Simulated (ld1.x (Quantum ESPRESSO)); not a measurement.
# Tb: generating and testing a PAW potential

Task: generate the file, and judge it by its errors in other configurations, its logarithmic derivatives, its ghosts and its cutoff.

The numbers are computed with ld1.x (Quantum ESPRESSO) 7.5 (LDA (PW92), scalar-relativistic, spin-unpolarised reference atom).

15 further runs of the same task are left out: 6 that didn't finish, 9 set aside as unsound or not needed.

## Step 1: The atom and the settings

Typed settings, in words:

```json
{"element": "terbium (Tb, Z = 65)", "type": "PAW", "frozen core": "[Kr] 4d10", "valence charge": "19", "reference configuration": "4f9 5s2 5p6 5d0 6s2 6p0", "partial waves": "5s (bound): rcut 2.15, rcutus 2.40 bohr; 6s (bound): rcut 2.15, rcutus 2.40 bohr; 5p (bound): rcut 2.35, rcutus 2.95 bohr; 6p (bound, empty): rcut 2.35, rcutus 2.95 bohr; 5d (bound, empty): rcut 2.35, rcutus 2.70 bohr; 5d channel at 1.7 Ry: rcut 2.35, rcutus 2.70 bohr; 4f (bound): rcut 0.55, rcutus 0.70 bohr; 4f channel at 3.65 Ry: rcut 0.55, rcutus 0.70 bohr", "local potential": "all-electron potential smoothed inside 1.05 bohr (lloc = -2)", "core correction": "Bessel-smoothed model core, default radius (core density twice the valence density)", "augmentation charge": "BESSEL, radius 0.50 bohr"}
```

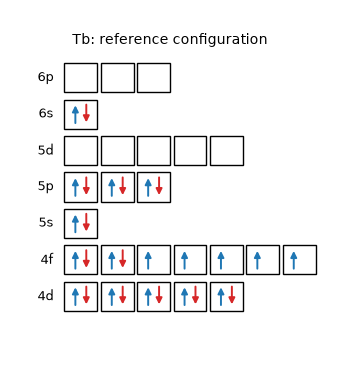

The outer shells as boxes. The arrows follow Hund's rule for the drawing; the calculation itself is spin-unpolarised.

The nodes and maxima of the atom's own shells, from an earlier all-electron run, set the scale for the radii.

All-electron outer shells of the reference configuration (LDA (PW92), scalar-relativistic, ld1.x):

```csv
shell,level (eV),outermost node (bohr),outermost maximum (bohr)
4p,-279.78,0.28,0.53
4d,-146.78,0.26,0.55
5s,-47.63,0.64,1.18
5p,-24.95,0.69,1.35
6s,-3.85,1.60,3.45
4f,-3.24,–,0.56
5d,-1.46,0.78,2.14
6p,-1.22,1.95,4.83
```

## Step 2: The generation run

The input, Tb.in:

```
 &input
   title='Tb', zed=65., rel=1, dft='PW', iswitch=3,
   config='[Xe] 4f9 5d0 6s2 6p0',
   nld=4, rlderiv=3.20, eminld=-6.0, emaxld=5.0, deld=0.02
 /
 &inputp
   pseudotype=3, lpaw=.true., tm=.true., lloc=-2, rcloc=1.05,
   nlcc=.true., new_core_ps=.true.,
   which_augfun='BESSEL', rmatch_augfun=0.50,
   file_pseudopw='Tb.UPF', file_wfcaegen='ae.wfc', file_wfcncgen='nc.wfc', file_beta='beta', file_chi='chi', file_wfcusgen='us.wfc'
 /
8
5S  1  0   2.00   0.00  2.15  2.40  0.0
6S  2  0   2.00   0.00  2.15  2.40  0.0
5P  2  1   6.00   0.00  2.35  2.95  0.0
6P  3  1   0.00   0.00  2.35  2.95  0.0
5D  3  2   0.00   0.00  2.35  2.70  0.0
5D  3  2   0.00   1.70  2.35  2.70  0.0
4F  4  3   9.00   0.00  0.55  0.70  0.0
4F  4  3   0.00   3.65  0.55  0.70  0.0
 &test
   configts(1)='4f9 5s2 5p6 5d0 6s2 6p0'
 /
```

On the command line:

```sh
$ ld1.x < Tb.in > Tb.out
```

What the program wrote to Tb.out (without the banner and most projector matrices):

```text
     Program LD1 v.7.5
     --------------------------- All-electron run ----------------------------

     Tb
     scalar relativistic calculation

     atomic number is 65.00
     dft =PW   lsd =0 sic =0 latt =0  beta=0.20 tr2=1.0E-14
     Exchange-correlation= PW
                           (   1   4   0   0   0   0   0)
     mesh =1263 r(mesh) =  99.54529 a.u. xmin = -7.00 dx = 0.01250
     1 Ry =  13.60569312 eV, c = 137.03599908

     n l     nl                  e(Ry)          e(Ha)          e(eV)
     1 0     1S 1( 2.00)     -3808.2471     -1904.1235    -51813.8412
     2 0     2S 1( 2.00)      -631.3656      -315.6828     -8590.1670
     2 1     2P 1( 6.00)      -561.2543      -280.6272     -7636.2542
     3 0     3S 1( 2.00)      -139.9930       -69.9965     -1904.7019
     3 1     3P 1( 6.00)      -118.3728       -59.1864     -1610.5442
     4 0     4S 1( 2.00)       -27.6850       -13.8425      -376.6738
     4 1     4P 1( 6.00)       -20.5631       -10.2815      -279.7748
     3 2     3D 1(10.00)       -90.1463       -45.0731     -1226.5027
     5 0     5S 1( 2.00)        -3.5005        -1.7502       -47.6265
     5 1     5P 1( 6.00)        -1.8337        -0.9169       -24.9491
     4 2     4D 1(10.00)       -10.7881        -5.3940      -146.7792
     4 3     4F 1( 9.00)        -0.2380        -0.1190        -3.2385
     5 2     5D 1( 0.00)        -0.1075        -0.0537        -1.4622
     6 0     6S 1( 2.00)        -0.2831        -0.1415        -3.8517
     6 1     6P 1( 0.00)        -0.0897        -0.0448        -1.2200

     final scf error:  3.7E-15 reached in  29 iterations

     Etot =  -23402.431423 Ry,  -11701.215712 Ha, -318406.300275 eV

     Ekin =   25184.069288 Ry,   12592.034644 Ha,  342646.718317 eV
     Encl =  -57209.152294 Ry,  -28604.576147 Ha, -778370.169939 eV
     Eh   =    9118.912658 Ry,    4559.456329 Ha,  124069.127238 eV
     Exc  =    -496.261075 Ry,    -248.130537 Ha,   -6751.975891 eV

     normalization and overlap integrals

     s(1S/1S) =  1.000000  <r> =   0.0215  <r2> =    0.0006  r(max) =   0.0136
     s(2S/2S) =  1.000000  <r> =   0.0916  <r2> =    0.0099  r(max) =   0.0772
     s(2P/2P) =  1.000000  <r> =   0.0809  <r2> =    0.0080  r(max) =   0.0632
     s(3S/3S) =  1.000000  <r> =   0.2396  <r2> =    0.0656  r(max) =   0.2205
     s(3P/3P) =  1.000000  <r> =   0.2383  <r2> =    0.0658  r(max) =   0.2150
     s(4S/4S) =  1.000000  <r> =   0.5417  <r2> =    0.3314  r(max) =   0.5031
     s(4P/4P) =  1.000000  <r> =   0.5740  <r2> =    0.3749  r(max) =   0.5289
     s(3D/3D) =  1.000000  <r> =   0.2166  <r2> =    0.0551  r(max) =   0.1761
     s(5S/5S) =  1.000000  <r> =   1.3257  <r2> =    1.9814  r(max) =   1.1772
     s(5P/5P) =  1.000000  <r> =   1.5751  <r2> =    2.8318  r(max) =   1.3507
     s(4D/4D) =  1.000000  <r> =   0.6241  <r2> =    0.4524  r(max) =   0.5491
     s(4F/4F) =  1.000000  <r> =   0.9095  <r2> =    1.1623  r(max) =   0.5561
     s(5D/5D) =  1.000000  <r> =   3.3709  <r2> =   14.5164  r(max) =   2.1449
     s(6S/6S) =  1.000000  <r> =   4.1057  <r2> =   19.2117  r(max) =   3.4491
     s(6P/6P) =  1.000000  <r> =   5.8576  <r2> =   39.5530  r(max) =   4.8337

     ------------------------ End of All-electron run ------------------------

     --------------------- Generating PAW atomic setup --------------------

      Generating local potential from pseudized AE potential:
      Matching radius rcloc =   1.0500
      Enforcing V''(0)=0 (lloc=-2)

      Local pseudo, rcloc= 1.052 Estimated cut-off energy=    28.56 Ry

      Computing core charge for nlcc:

       r > 0.79 : true rho core
      Core charge pseudized with two Bessel functions
      Integrated core pseudo-charge :  26.60
      Wfc-us  5S rcutus= 2.400  Estimated cut-off energy=     9.83 Ry
      Wfc-us  6S rcutus= 2.400  Estimated cut-off energy=    20.05 Ry
      Wfc-us  5P rcutus= 2.932  Estimated cut-off energy=    10.17 Ry
      Wfc-us  6P rcutus= 2.932  Estimated cut-off energy=    19.13 Ry
      Wfc-us  5D rcutus= 2.720  Estimated cut-off energy=    15.22 Ry
      Wfc-us  5D rcutus= 2.720  Estimated cut-off energy=    27.33 Ry
      Wfc-us  4F rcutus= 0.705  Estimated cut-off energy=   310.08 Ry
      Wfc-us  4F rcutus= 0.705  Estimated cut-off energy=   324.26 Ry

     Required augmentation: BESSEL   radius:    0.500000
     Suggested rho cutoff for augmentation: 610.70 Ry

     Estimated PAW energy = -713.056161 Ryd

     The PAW screened D coefficients
     8.50241     6.98285     0.00000     0.00000     0.00000     0.00000
     0.00000     0.00000
     6.98285     4.82627     0.00000     0.00000     0.00000     0.00000
     0.00000     0.00000
     0.00000     0.00000    -0.16489     1.43504     0.00000     0.00000
     0.00000     0.00000
     0.00000     0.00000     1.43504     1.47921     0.00000     0.00000
     0.00000     0.00000
     0.00000     0.00000     0.00000     0.00000     0.13032     0.39647
     0.00000     0.00000
     0.00000     0.00000     0.00000     0.00000     0.39647     0.53813
     0.00000     0.00000
     0.00000     0.00000     0.00000     0.00000     0.00000     0.00000
   -12.65785    -9.37636
     0.00000     0.00000     0.00000     0.00000     0.00000     0.00000
    -9.37636    -6.96814

     The PAW descreened D coefficients (US)
     1.88415    -7.42560     0.00000     0.00000     0.00000     0.00000
     0.00000     0.00000
    -7.42560    -6.27864     0.00000     0.00000     0.00000     0.00000
     0.00000     0.00000
     0.00000     0.00000    19.95382    -6.88923     0.00000     0.00000
     0.00000     0.00000
     0.00000     0.00000    -6.88923    -9.44677     0.00000     0.00000
     0.00000     0.00000
     0.00000     0.00000     0.00000     0.00000     1.92398    -1.03225
     0.00000     0.00000
     0.00000     0.00000     0.00000     0.00000    -1.03225    -6.18218
     0.00000     0.00000
     0.00000     0.00000     0.00000     0.00000     0.00000     0.00000
    -6.80142    -5.00283
     0.00000     0.00000     0.00000     0.00000     0.00000     0.00000
    -5.00283    -3.18895

     ------------------- End of pseudopotential generation -------------------

     [... the all-electron block is printed once more ...]


     Computing logarithmic derivative in   3.22000
     Computing logarithmic derivative in   3.22000
     Computing the partial wave expansion
     R is outside the sphere for l=    0 j= 0.00
     R is outside the sphere for l=    0 j= 0.00
     R is outside the sphere for l=    1 j= 0.00
     R is outside the sphere for l=    1 j= 0.00
     R is outside the sphere for l=    2 j= 0.00
     R is outside the sphere for l=    2 j= 0.00
     R is outside the sphere for l=    3 j= 0.00
     R is outside the sphere for l=    3 j= 0.00

     ---------------------- Testing the pseudopotential ----------------------

     Tb
     scalar relativistic calculation

     atomic number is 65.00   valence charge is 19.00
     dft = SLA  PW   NOGX NOGC   lsd =0 sic =0 latt =0  beta=0.20 tr2=1.0E-14
     mesh =1263 r(mesh) =  99.54529 xmin = -7.00 dx = 0.01250

     n l     nl             e AE (Ry)        e PS (Ry)    De AE-PS (Ry)
     4 3     4F   1( 9.00)       -0.23803       -0.23818        0.00015
     1 0     5S   1( 2.00)       -3.50048       -3.50062        0.00013
     2 1     5P   1( 6.00)       -1.83372       -1.83385        0.00013
     3 2     5D   1( 0.00)       -0.10747       -0.10753        0.00006
     2 0     6S   1( 2.00)       -0.28310       -0.28313        0.00003
     3 1     6P   1( 0.00)       -0.08967       -0.08969        0.00003

     eps = 1.1E-15  iter = 24

     Etot =  -23402.431423 Ry,  -11701.215712 Ha, -318406.300275 eV
     Etotps =  -713.055881 Ry,    -356.527941 Ha,   -9701.619500 eV

     Ekin =     494.822239 Ry,     247.411120 Ha,    6732.399540 eV
     Encl =    -956.364600 Ry,    -478.182300 Ha,  -13012.003267 eV
     Ehrt =     244.747138 Ry,     122.373569 Ha,    3329.954458 eV
     Ecxc =    -496.260659 Ry,    -248.130329 Ha,   -6751.970231 eV
     (Ecc =     -99.322059 Ry,     -49.661030 Ha,   -1351.345457 eV)

     ---------------------- End of pseudopotential test ----------------------
```

It took 3.1 s on 1 thread of Neoverse-V2, shared host. This counts the later configuration tests of the new file too.

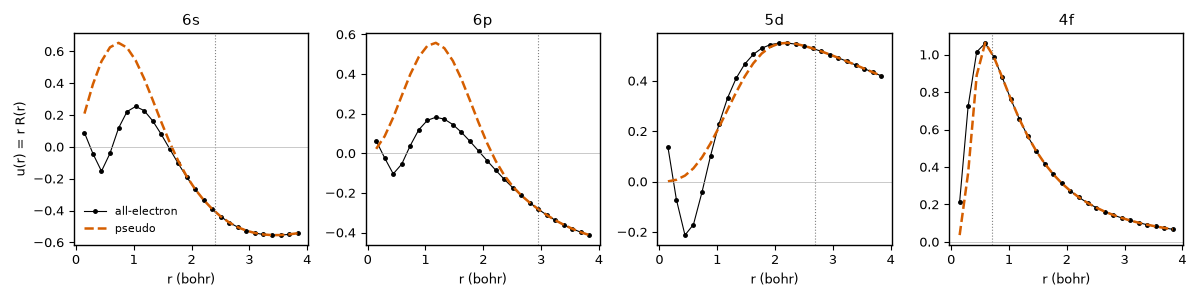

Bound waves of the atom and their pseudo partners (6s, 6p, 5d, 4f), with the matching radii dotted. The curves join 26 sampled radii, too few to resolve the innermost nodes.

## Step 3: Configuration tests

The input, Tb.test.in:

```
 &input
   title='Tb', zed=65., rel=1, dft='PW', iswitch=2,
   config='[Xe] 4f9 5d0 6s2 6p0'
 /
 &test
   file_pseudo='Tb.UPF', nconf=10,
   configts(1)='4f9 5s2 5p6 5d0 6s2 6p0',
   configts(2)='4f9 5s2 5p6 5d0 6s1 6p0',
   configts(3)='4f9 5s2 5p6 5d0 6s0 6p0',
   configts(4)='4f8 5s2 5p6 5d0 6s0 6p0',
   configts(5)='4f9 5s2 5p6 5d1 6s0 6p0',
   configts(6)='4f9 5s1 5p6 5d0 6s2 6p0',
   configts(7)='4f8 5s2 5p6 5d1 6s1 6p0',
   configts(8)='4f9 5s2 5p6 5d1 6s1 6p0',
   configts(9)='4f9 5s2 5p6 5d0 6s2 6p0', lsdts(9)=1,
   configts(10)='4f9 5s2 5p6 5d0 6s1 6p0', lsdts(10)=1
 /
```

On the command line:

```sh
$ ld1.x < Tb.test.in > Tb.test.out
```

Tb.test.out, the pseudopotential blocks, each with the warnings that came before it:

```text
     ---------------------- Testing the pseudopotential ----------------------

     Tb
     scalar relativistic calculation

     atomic number is 65.00   valence charge is 19.00
     dft =SLA  PW   NOGX NOGC   lsd =0 sic =0 latt =0  beta=0.20 tr2=1.0E-14
     mesh =1263 r(mesh) =  99.54529 xmin = -7.00 dx = 0.01250

     n l     nl             e AE (Ry)        e PS (Ry)    De AE-PS (Ry)
     4 3     4F   1( 9.00)       -0.23803       -0.23818        0.00015
     1 0     5S   1( 2.00)       -3.50048       -3.50062        0.00013
     2 1     5P   1( 6.00)       -1.83372       -1.83385        0.00013
     3 2     5D   1( 0.00)       -0.10747       -0.10753        0.00006
     2 0     6S   1( 2.00)       -0.28310       -0.28313        0.00003
     3 1     6P   1( 0.00)       -0.08967       -0.08969        0.00003

     eps = 6.6E-15  iter = 20

     Etot =  -23402.431423 Ry,  -11701.215712 Ha, -318406.300275 eV
     Etotps =  -713.055878 Ry,    -356.527939 Ha,   -9701.619456 eV

     Ekin =     494.822240 Ry,     247.411120 Ha,    6732.399553 eV
     Encl =    -956.364597 Ry,    -478.182299 Ha,  -13012.003225 eV
     Ehrt =     244.747137 Ry,     122.373569 Ha,    3329.954445 eV
     Ecxc =    -496.260659 Ry,    -248.130329 Ha,   -6751.970229 eV
     (Ecc =     -99.322059 Ry,     -49.661030 Ha,   -1351.345457 eV)

     ---------------------- End of pseudopotential test ----------------------

     BEWARE! Errors in PS-KS equations
     Warning: n=1, l=0 expected 0 nodes, found 1
     Warning: n=2, l=0 expected 1 nodes, found 0
     Warning: n=2, l=1 expected 0 nodes, found 2
     ---------------------- Testing the pseudopotential ----------------------

     Tb
     [...]
     n l     nl             e AE (Ry)        e PS (Ry)    De AE-PS (Ry)
     4 3     4F   1( 9.00)       -0.71087       -0.00047       -0.71040  !
     1 0     5S   1( 2.00)       -3.97820       -0.25092       -3.72727  !
     2 1     5P   1( 6.00)       -2.30971       -1.29427       -1.01544  !
     3 2     5D   1( 0.00)       -0.53031       -0.53031        0.00000
     2 0     6S   1( 1.00)       -0.66182       -0.11880       -0.54301  !
     3 1     6P   1( 0.00)       -0.40709       -0.40709        0.00000

     eps = 2.4E-15  iter = 60

     Etot =  -23401.963134 Ry,  -11700.981567 Ha, -318399.928875 eV
     Etotps =  -460.342918 Ry,    -230.171459 Ha,   -6263.284469 eV
     dEtot_ae =       0.468289 Ry
     dEtot_ps =     252.712960 Ry,   Delta E=    -252.244671 Ry

     [...]
     ---------------------- End of pseudopotential test ----------------------

     BEWARE! Errors in PS-KS equations
     ---------------------- Testing the pseudopotential ----------------------

     Tb
     [...]
     n l     nl             e AE (Ry)        e PS (Ry)    De AE-PS (Ry)
     4 3     4F   1( 9.00)       -1.25888       -0.02955       -1.22934  !
     1 0     5S   1( 2.00)       -4.53293       -0.40122       -4.13170  !
     2 1     5P   1( 6.00)       -2.85997       -2.84901       -0.01096  !
     3 2     5D   1( 0.00)       -1.01132       -1.01132        0.00000
     2 0     6S   1( 0.00)       -1.05372       -1.05372        0.00000
     3 1     6P   1( 0.00)       -0.72856       -0.72856        0.00000

     eps = 7.4E-15  iter = 37

     Etot =  -23401.101271 Ry,  -11700.550635 Ha, -318388.202628 eV
     Etotps =  -470.114800 Ry,    -235.057400 Ha,   -6396.237695 eV
     dEtot_ae =       1.330153 Ry
     dEtot_ps =     242.941079 Ry,   Delta E=    -241.610926 Ry

     [...]
     ---------------------- End of pseudopotential test ----------------------
```

9 tests gave no usable energy difference (4f9 5s2 5p6 5d0 6s1 6p0; 4f9 5s2 5p6 5d0 6s0 6p0; 4f8 5s2 5p6 5d0 6s0 6p0; 4f9 5s2 5p6 5d1 6s0 6p0; others); the test run stopped with "negative rho".

## Step 4: Logarithmic derivatives

Taken from the files of the generation run. The phase is arctan(r·u′/u) with u = r·R, unwrapped, with energies in Ry. A pole is an energy at which the radial function vanishes at the test radius. The pseudo phase is shifted by a multiple of π to meet the all-electron one at the reference energy. Levels narrower than the energy grid can be missing from the poles. Left out: s, p, d, where the overlap operator is not positive , so their phases aren't trusted. The last column is the largest difference on the grid between −1 and +1 Ry.

| channel | radius (bohr) | reference (Ry) | poles AE | poles PS | window around the reference with phases within 0.05 rad (Ry) | largest difference near zero (rad) |
| --- | --- | --- | --- | --- | --- | --- |
| f | 3.22 | -0.24 | -0.22, 2.92 | -0.22, 2.92 | the whole range | 0.002 |

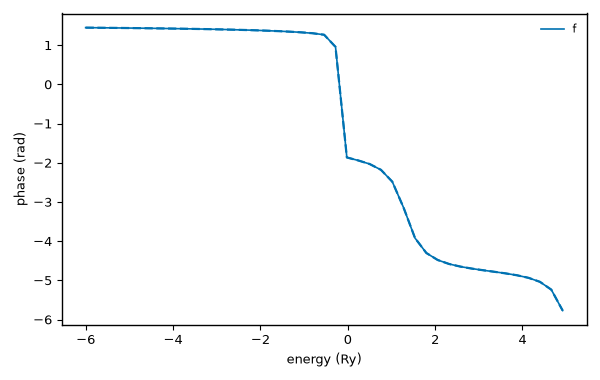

All-electron (solid) and pseudo (dashed) phases against energy.

## Step 5: Cutoff and ghost test in a Bessel basis

This step uses the generator's waves and projectors in a separate script. Basis: spherical Bessel functions vanishing at 20 bohr, q² up to the cutoff; potential fixed at the reference.

No cutoffs are read. The overlap operator is not positive in s, p, d (lowest eigenvalue -0.782), so the test is not defined there. The ghost test is not conclusive.

## Step 6: Summary of results

```
                                                quantity                        value
                                                 cutoffs               not determined
                                            bound ghosts               not determined
                                     configuration tests  no usable energy difference
largest phase difference near zero energy, channels read                    0.002 rad
         lowest eigenvalue of the overlap (Bessel basis)                   -0.782 (p)
```

In words: The overlap operator is not positive definite in s, p, d, so a plane-wave run would break down once the basis is large enough. The test run broke off, so later configurations gave nothing; no test gave an energy difference. No cutoffs are read. Ghosts could not be judged. Near zero energy the phases of the channels with partial waves that could be evaluated agree within 0.002 rad.
